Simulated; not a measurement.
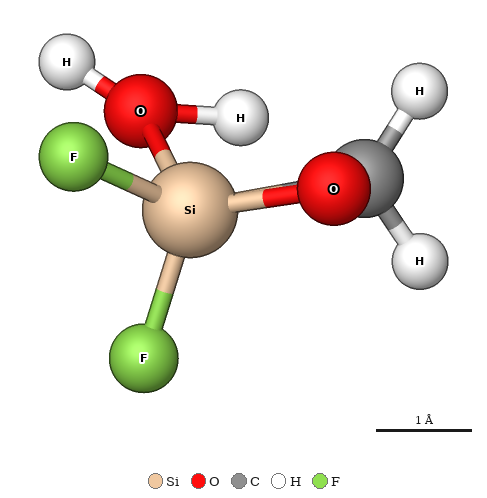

*The structure as given in the input (ball-and-stick view, seen at a tilt).*

**Molecular dynamics, with input and output: CH4F2O2Si (part 1 of 3)**

- system: CH4F2O2Si
- method: UKS r2SCAN/6-31G

It belongs to a series of runs on one base structure; here: dynamics from the highest image of the converged band.

Input:
```yaml
crystal:
  periodic: [false, false, false]
  atoms:
    - { symbol: Si, position_ang: [-0.128342, -0.409887, 0.800413] }
    - { symbol: O, position_ang: [0.823013, 1.128197, 0.432353] }
    - { symbol: O, position_ang: [-0.26048, -1.665714, -0.347502] }
    - { symbol: C, position_ang: [-0.458849, -0.30612, -1.21125] }
    - { symbol: H, position_ang: [0.408659, 1.034556, -0.580603] }
    - { symbol: F, position_ang: [0.891254, -0.882634, 2.049453] }
    - { symbol: F, position_ang: [-1.511743, 0.08445, 1.60508] }
    - { symbol: H, position_ang: [1.50372, 1.683, 0.858213] }
    - { symbol: H, position_ang: [-1.494628, -0.266042, -1.548887] }
    - { symbol: H, position_ang: [0.227496, -0.399807, -2.057169] }
magnetization:
  spin_polarized: true
basis:
  gaussian: { orbitals: "6-31G" }
hamiltonian:
  xc: r2scan
md:
  timestep: 0.5
  n_steps: 200
  ensemble: nve
  temperature: 100.0
  initial_velocities: maxwell_boltzmann
  seed: 12118
```

Run on 2 threads of Intel Xeon (Sapphire Rapids), 16 GiB of memory available, shared host.

Launch command:
```bash
dft run input.yaml --threads 2 --pin off --max-ram 3072MiB --backend cpu --events-out ev --progress --plain --runs-dir out
```

What the program printed:
```
Engine: dft, x86_64-unknown-linux-gnu
Functional definition: r2SCAN
  parameter k0 = 0.174
  parameter k1 = 0.065
  parameter a1 = 4.9479
  exchange = r2scan_x(k0 = k0, k1 = k1, a1 = a1)
  correlation = r2scan_c
924 factors; their error is unknown
mean field evaluation 1: about -18489.8310 eV, gradient 5.0e1 eV
mean field evaluation 2: about -18468.6803 eV, gradient 8.8e1 eV
mean field evaluation 4: about -18498.9686 eV, gradient 1.9e0 eV
mean field evaluation 8: about -18498.9857 eV, gradient 1.2e-1 eV
mean field evaluation 16: about -18498.9083 eV, gradient 1.1e-4 eV
mean field -18498.90826000 eV, -679.8223395447 hartree, gradient 3.3e-5 eV, S^2 0.000000; 0 other end points of the search recorded, 0 dependent functions left out
the calculation of the forces begins
reference -18498.90827107 eV, -679.8223399514 hartree; 29, 29 occupied and 37, 37 virtual orbitals, 924 factors
md step     0: t =     0.00 fs  T =   100.0 K  F+E_penalty+E_count = -18498.90826000 eV  E_kin = 0.103408 eV  conserved = -18498.80485200 eV  (32 SCF iters)
these checks for a lower state are left out or cut short: starts, cluster_reference, orbital_swaps, neighbouring_geometries, increment
924 factors; their error is unknown
mean field -18498.90657634 eV, -679.8222776713 hartree, gradient 6.2e-5 eV, S^2 0.000000; 0 other end points of the search recorded, 0 dependent functions left out
the calculation of the forces begins
reference -18498.90658741 eV, -679.8222780780 hartree; 29, 29 occupied and 37, 37 virtual orbitals, 924 factors
md step     1: t =     0.50 fs  T =    98.4 K  F+E_penalty+E_count = -18498.90657634 eV  E_kin = 0.101768 eV  conserved = -18498.80480821 eV  (31 SCF iters)
[... from here on the SCF iterations and repeated set-up lines of each step are left out, up to the last step ...]
md step     2: t =     1.00 fs  T =    94.1 K  F+E_penalty+E_count = -18498.90195656 eV  E_kin = 0.097260 eV  conserved = -18498.80469607 eV  (31 SCF iters)
md step     3: t =     1.50 fs  T =    88.6 K  F+E_penalty+E_count = -18498.89614272 eV  E_kin = 0.091584 eV  conserved = -18498.80455920 eV  (31 SCF iters)
md step     4: t =     2.00 fs  T =    83.9 K  F+E_penalty+E_count = -18498.89124474 eV  E_kin = 0.086787 eV  conserved = -18498.80445731 eV  (31 SCF iters)
md step     5: t =     2.50 fs  T =    81.6 K  F+E_penalty+E_count = -18498.88882928 eV  E_kin = 0.084397 eV  conserved = -18498.80443253 eV  (32 SCF iters)
md step     6: t =     3.00 fs  T =    82.0 K  F+E_penalty+E_count = -18498.88927952 eV  E_kin = 0.084794 eV  conserved = -18498.80448507 eV  (33 SCF iters)
md step     7: t =     3.50 fs  T =    84.3 K  F+E_penalty+E_count = -18498.89178806 eV  E_kin = 0.087213 eV  conserved = -18498.80457497 eV  (32 SCF iters)
md step     8: t =     4.00 fs  T =    87.3 K  F+E_penalty+E_count = -18498.89495691 eV  E_kin = 0.090308 eV  conserved = -18498.80464887 eV  (32 SCF iters)
md step     9: t =     4.50 fs  T =    89.9 K  F+E_penalty+E_count = -18498.89761670 eV  E_kin = 0.092948 eV  conserved = -18498.80466845 eV  (31 SCF iters)
md step    10: t =     5.00 fs  T =    91.7 K  F+E_penalty+E_count = -18498.89943150 eV  E_kin = 0.094808 eV  conserved = -18498.80462394 eV  (33 SCF iters)
md step    11: t =     5.50 fs  T =    93.4 K  F+E_penalty+E_count = -18498.90107220 eV  E_kin = 0.096543 eV  conserved = -18498.80452964 eV  (33 SCF iters)
md step    12: t =     6.00 fs  T =    96.3 K  F+E_penalty+E_count = -18498.90400427 eV  E_kin = 0.099592 eV  conserved = -18498.80441245 eV  (33 SCF iters)
md step    13: t =     6.50 fs  T =   102.3 K  F+E_penalty+E_count = -18498.91006403 eV  E_kin = 0.105763 eV  conserved = -18498.80430128 eV  (31 SCF iters)
md step    14: t =     7.00 fs  T =   112.9 K  F+E_penalty+E_count = -18498.92100167 eV  E_kin = 0.116783 eV  conserved = -18498.80421823 eV  (31 SCF iters)
md step    15: t =     7.50 fs  T =   129.5 K  F+E_penalty+E_count = -18498.93813175 eV  E_kin = 0.133959 eV  conserved = -18498.80417239 eV  (31 SCF iters)
md step    16: t =     8.00 fs  T =   152.8 K  F+E_penalty+E_count = -18498.96219668 eV  E_kin = 0.158041 eV  conserved = -18498.80415616 eV  (31 SCF iters)
md step    17: t =     8.50 fs  T =   183.1 K  F+E_penalty+E_count = -18498.99351148 eV  E_kin = 0.189369 eV  conserved = -18498.80414236 eV  (30 SCF iters)
md step    18: t =     9.00 fs  T =   220.8 K  F+E_penalty+E_count = -18499.03239752 eV  E_kin = 0.228302 eV  conserved = -18498.80409558 eV  (31 SCF iters)
md step    19: t =     9.50 fs  T =   266.7 K  F+E_penalty+E_count = -18499.07974187 eV  E_kin = 0.275745 eV  conserved = -18498.80399703 eV  (31 SCF iters)
md step    20: t =    10.00 fs  T =   322.4 K  F+E_penalty+E_count = -18499.13731036 eV  E_kin = 0.333436 eV  conserved = -18498.80387473 eV  (31 SCF iters)
md step    21: t =    10.50 fs  T =   390.3 K  F+E_penalty+E_count = -18499.20738862 eV  E_kin = 0.403572 eV  conserved = -18498.80381624 eV  (30 SCF iters)
md step    22: t =    11.00 fs  T =   471.5 K  F+E_penalty+E_count = -18499.29150970 eV  E_kin = 0.487531 eV  conserved = -18498.80397853 eV  (30 SCF iters)
md step    23: t =    11.50 fs  T =   564.4 K  F+E_penalty+E_count = -18499.38819802 eV  E_kin = 0.583618 eV  conserved = -18498.80458002 eV  (31 SCF iters)
md step    24: t =    12.00 fs  T =   661.6 K  F+E_penalty+E_count = -18499.49001552 eV  E_kin = 0.684195 eV  conserved = -18498.80582093 eV  (31 SCF iters)
md step    25: t =    12.50 fs  T =   747.9 K  F+E_penalty+E_count = -18499.58107879 eV  E_kin = 0.773349 eV  conserved = -18498.80772941 eV  (31 SCF iters)
md step    26: t =    13.00 fs  T =   800.4 K  F+E_penalty+E_count = -18499.63749813 eV  E_kin = 0.827640 eV  conserved = -18498.80985786 eV  (31 SCF iters)
md step    27: t =    13.50 fs  T =   796.9 K  F+E_penalty+E_count = -18499.63500389 eV  E_kin = 0.824070 eV  conserved = -18498.81093367 eV  (31 SCF iters)
md step    28: t =    14.00 fs  T =   734.0 K  F+E_penalty+E_count = -18499.56811061 eV  E_kin = 0.758982 eV  conserved = -18498.80912911 eV  (31 SCF iters)
md step    29: t =    14.50 fs  T =   647.9 K  F+E_penalty+E_count = -18499.47413662 eV  E_kin = 0.669989 eV  conserved = -18498.80414735 eV  (30 SCF iters)
md step    30: t =    15.00 fs  T =   611.5 K  F+E_penalty+E_count = -18499.43200914 eV  E_kin = 0.632353 eV  conserved = -18498.79965626 eV  (30 SCF iters)
md step    31: t =    15.50 fs  T =   684.5 K  F+E_penalty+E_count = -18499.50816540 eV  E_kin = 0.707818 eV  conserved = -18498.80034727 eV  (30 SCF iters)
md step    32: t =    16.00 fs  T =   857.6 K  F+E_penalty+E_count = -18499.69247150 eV  E_kin = 0.886871 eV  conserved = -18498.80560100 eV  (29 SCF iters)
md step    33: t =    16.50 fs  T =  1060.1 K  F+E_penalty+E_count = -18499.90664649 eV  E_kin = 1.096236 eV  conserved = -18498.81041016 eV  (29 SCF iters)
md step    34: t =    17.00 fs  T =  1219.9 K  F+E_penalty+E_count = -18500.07338612 eV  E_kin = 1.261489 eV  conserved = -18498.81189706 eV  (30 SCF iters)
md step    35: t =    17.50 fs  T =  1305.9 K  F+E_penalty+E_count = -18500.16119453 eV  E_kin = 1.350439 eV  conserved = -18498.81075565 eV  (30 SCF iters)
md step    36: t =    18.00 fs  T =  1325.3 K  F+E_penalty+E_count = -18500.17915631 eV  E_kin = 1.370467 eV  conserved = -18498.80868954 eV  (30 SCF iters)
md step    37: t =    18.50 fs  T =  1302.4 K  F+E_penalty+E_count = -18500.15351536 eV  E_kin = 1.346736 eV  conserved = -18498.80677932 eV  (30 SCF iters)
md step    38: t =    19.00 fs  T =  1262.5 K  F+E_penalty+E_count = -18500.11091656 eV  E_kin = 1.305535 eV  conserved = -18498.80538193 eV  (29 SCF iters)
md step    39: t =    19.50 fs  T =  1225.6 K  F+E_penalty+E_count = -18500.07185982 eV  E_kin = 1.267379 eV  conserved = -18498.80448113 eV  (29 SCF iters)
md step    40: t =    20.00 fs  T =  1205.0 K  F+E_penalty+E_count = -18500.05005250 eV  E_kin = 1.246103 eV  conserved = -18498.80394914 eV  (31 SCF iters)
md step    41: t =    20.50 fs  T =  1209.0 K  F+E_penalty+E_count = -18500.05385315 eV  E_kin = 1.250195 eV  conserved = -18498.80365811 eV  (32 SCF iters)
md step    42: t =    21.00 fs  T =  1242.1 K  F+E_penalty+E_count = -18500.08798100 eV  E_kin = 1.284464 eV  conserved = -18498.80351655 eV  (30 SCF iters)
md step    43: t =    21.50 fs  T =  1306.8 K  F+E_penalty+E_count = -18500.15480182 eV  E_kin = 1.351315 eV  conserved = -18498.80348700 eV  (30 SCF iters)
md step    44: t =    22.00 fs  T =  1403.4 K  F+E_penalty+E_count = -18500.25485783 eV  E_kin = 1.451257 eV  conserved = -18498.80360065 eV  (29 SCF iters)
md step    45: t =    22.50 fs  T =  1530.3 K  F+E_penalty+E_count = -18500.38641641 eV  E_kin = 1.582456 eV  conserved = -18498.80395999 eV  (28 SCF iters)
md step    46: t =    23.00 fs  T =  1681.9 K  F+E_penalty+E_count = -18500.54395643 eV  E_kin = 1.739206 eV  conserved = -18498.80475038 eV  (29 SCF iters)
md step    47: t =    23.50 fs  T =  1846.4 K  F+E_penalty+E_count = -18500.71557199 eV  E_kin = 1.909366 eV  conserved = -18498.80620641 eV  (29 SCF iters)
md step    48: t =    24.00 fs  T =  2003.2 K  F+E_penalty+E_count = -18500.87997074 eV  E_kin = 2.071493 eV  conserved = -18498.80847816 eV  (29 SCF iters)
md step    49: t =    24.50 fs  T =  2121.4 K  F+E_penalty+E_count = -18501.00509038 eV  E_kin = 2.193726 eV  conserved = -18498.81136436 eV  (29 SCF iters)
md step    50: t =    25.00 fs  T =  2165.4 K  F+E_penalty+E_count = -18501.05291690 eV  E_kin = 2.239175 eV  conserved = -18498.81374219 eV  (29 SCF iters)
md step    51: t =    25.50 fs  T =  2112.8 K  F+E_penalty+E_count = -18500.99801484 eV  E_kin = 2.184772 eV  conserved = -18498.81324240 eV  (29 SCF iters)
md step    52: t =    26.00 fs  T =  1985.8 K  F+E_penalty+E_count = -18500.86142968 eV  E_kin = 2.053474 eV  conserved = -18498.80795580 eV  (30 SCF iters)
md step    53: t =    26.50 fs  T =  1868.1 K  F+E_penalty+E_count = -18500.73233056 eV  E_kin = 1.931791 eV  conserved = -18498.80053998 eV  (30 SCF iters)
md step    54: t =    27.00 fs  T =  1861.0 K  F+E_penalty+E_count = -18500.72270712 eV  E_kin = 1.924385 eV  conserved = -18498.79832233 eV  (29 SCF iters)
md step    55: t =    27.50 fs  T =  1993.3 K  F+E_penalty+E_count = -18500.86501084 eV  E_kin = 2.061219 eV  conserved = -18498.80379201 eV  (29 SCF iters)
md step    56: t =    28.00 fs  T =  2193.6 K  F+E_penalty+E_count = -18501.07899100 eV  E_kin = 2.268321 eV  conserved = -18498.81067049 eV  (29 SCF iters)
md step    57: t =    28.50 fs  T =  2362.6 K  F+E_penalty+E_count = -18501.25654978 eV  E_kin = 2.443144 eV  conserved = -18498.81340617 eV  (29 SCF iters)
md step    58: t =    29.00 fs  T =  2448.3 K  F+E_penalty+E_count = -18501.34401973 eV  E_kin = 2.531766 eV  conserved = -18498.81225360 eV  (29 SCF iters)
md step    59: t =    29.50 fs  T =  2453.3 K  F+E_penalty+E_count = -18501.34661271 eV  E_kin = 2.536892 eV  conserved = -18498.80972052 eV  (29 SCF iters)
md step    60: t =    30.00 fs  T =  2405.7 K  F+E_penalty+E_count = -18501.29516901 eV  E_kin = 2.487726 eV  conserved = -18498.80744325 eV  (30 SCF iters)
md step    61: t =    30.50 fs  T =  2335.4 K  F+E_penalty+E_count = -18501.22090157 eV  E_kin = 2.415037 eV  conserved = -18498.80586487 eV  (29 SCF iters)
md step    62: t =    31.00 fs  T =  2264.8 K  F+E_penalty+E_count = -18501.14679843 eV  E_kin = 2.341933 eV  conserved = -18498.80486558 eV  (30 SCF iters)
md step    63: t =    31.50 fs  T =  2208.6 K  F+E_penalty+E_count = -18501.08810576 eV  E_kin = 2.283885 eV  conserved = -18498.80422043 eV  (31 SCF iters)
md step    64: t =    32.00 fs  T =  2177.0 K  F+E_penalty+E_count = -18501.05502614 eV  E_kin = 2.251243 eV  conserved = -18498.80378311 eV  (29 SCF iters)
md step    65: t =    32.50 fs  T =  2176.9 K  F+E_penalty+E_count = -18501.05461694 eV  E_kin = 2.251109 eV  conserved = -18498.80350759 eV  (28 SCF iters)
md step    66: t =    33.00 fs  T =  2212.5 K  F+E_penalty+E_count = -18501.09131868 eV  E_kin = 2.287891 eV  conserved = -18498.80342780 eV  (28 SCF iters)
md step    67: t =    33.50 fs  T =  2284.9 K  F+E_penalty+E_count = -18501.16636057 eV  E_kin = 2.362730 eV  conserved = -18498.80363065 eV  (28 SCF iters)
md step    68: t =    34.00 fs  T =  2390.7 K  F+E_penalty+E_count = -18501.27639088 eV  E_kin = 2.472142 eV  conserved = -18498.80424917 eV  (28 SCF iters)
md step    69: t =    34.50 fs  T =  2520.2 K  F+E_penalty+E_count = -18501.41154073 eV  E_kin = 2.606089 eV  conserved = -18498.80545135 eV  (28 SCF iters)
md step    70: t =    35.00 fs  T =  2655.4 K  F+E_penalty+E_count = -18501.55329044 eV  E_kin = 2.745947 eV  conserved = -18498.80734341 eV  (28 SCF iters)
md step    71: t =    35.50 fs  T =  2769.2 K  F+E_penalty+E_count = -18501.67338336 eV  E_kin = 2.863529 eV  conserved = -18498.80985463 eV  (28 SCF iters)
md step    72: t =    36.00 fs  T =  2827.3 K  F+E_penalty+E_count = -18501.73602995 eV  E_kin = 2.923673 eV  conserved = -18498.81235716 eV  (27 SCF iters)
md step    73: t =    36.50 fs  T =  2800.0 K  F+E_penalty+E_count = -18501.70872602 eV  E_kin = 2.895417 eV  conserved = -18498.81330920 eV  (28 SCF iters)
md step    74: t =    37.00 fs  T =  2683.6 K  F+E_penalty+E_count = -18501.58577961 eV  E_kin = 2.775099 eV  conserved = -18498.81068091 eV  (28 SCF iters)
md step    75: t =    37.50 fs  T =  2524.0 K  F+E_penalty+E_count = -18501.41462059 eV  E_kin = 2.610015 eV  conserved = -18498.80460533 eV  (28 SCF iters)
md step    76: t =    38.00 fs  T =  2406.5 K  F+E_penalty+E_count = -18501.28830183 eV  E_kin = 2.488564 eV  conserved = -18498.79973789 eV  (28 SCF iters)
md step    77: t =    38.50 fs  T =  2394.9 K  F+E_penalty+E_count = -18501.27763201 eV  E_kin = 2.476560 eV  conserved = -18498.80107248 eV  (28 SCF iters)
md step    78: t =    39.00 fs  T =  2472.7 K  F+E_penalty+E_count = -18501.36380991 eV  E_kin = 2.556993 eV  conserved = -18498.80681733 eV  (28 SCF iters)
md step    79: t =    39.50 fs  T =  2563.5 K  F+E_penalty+E_count = -18501.46204480 eV  E_kin = 2.650813 eV  conserved = -18498.81123162 eV  (27 SCF iters)
md step    80: t =    40.00 fs  T =  2600.2 K  F+E_penalty+E_count = -18501.50079512 eV  E_kin = 2.688836 eV  conserved = -18498.81195892 eV  (28 SCF iters)
md step    81: t =    40.50 fs  T =  2562.6 K  F+E_penalty+E_count = -18501.46021494 eV  E_kin = 2.649889 eV  conserved = -18498.81032639 eV  (27 SCF iters)
md step    82: t =    41.00 fs  T =  2465.5 K  F+E_penalty+E_count = -18501.35773941 eV  E_kin = 2.549557 eV  conserved = -18498.80818238 eV  (28 SCF iters)
md step    83: t =    41.50 fs  T =  2335.9 K  F+E_penalty+E_count = -18501.22192902 eV  E_kin = 2.415487 eV  conserved = -18498.80644246 eV  (28 SCF iters)
md step    84: t =    42.00 fs  T =  2197.6 K  F+E_penalty+E_count = -18501.07771233 eV  E_kin = 2.272449 eV  conserved = -18498.80526337 eV  (28 SCF iters)
md step    85: t =    42.50 fs  T =  2067.7 K  F+E_penalty+E_count = -18500.94273126 eV  E_kin = 2.138217 eV  conserved = -18498.80451458 eV  (29 SCF iters)
md step    86: t =    43.00 fs  T =  1957.8 K  F+E_penalty+E_count = -18500.82853861 eV  E_kin = 2.024500 eV  conserved = -18498.80403846 eV  (32 SCF iters)
md step    87: t =    43.50 fs  T =  1875.0 K  F+E_penalty+E_count = -18500.74262387 eV  E_kin = 1.938894 eV  conserved = -18498.80372996 eV  (29 SCF iters)
md step    88: t =    44.00 fs  T =  1824.1 K  F+E_penalty+E_count = -18500.68985479 eV  E_kin = 1.886311 eV  conserved = -18498.80354398 eV  (29 SCF iters)
md step    89: t =    44.50 fs  T =  1808.0 K  F+E_penalty+E_count = -18500.67312369 eV  E_kin = 1.869635 eV  conserved = -18498.80348897 eV  (29 SCF iters)
```

Cost: the r2SCAN/6-31G dynamics run behind this (10 atoms in its input) took 10 min of wall time on 2 threads of Intel Xeon Platinum 8488C (Sapphire Rapids). The machine was shared, and the program was a development build.
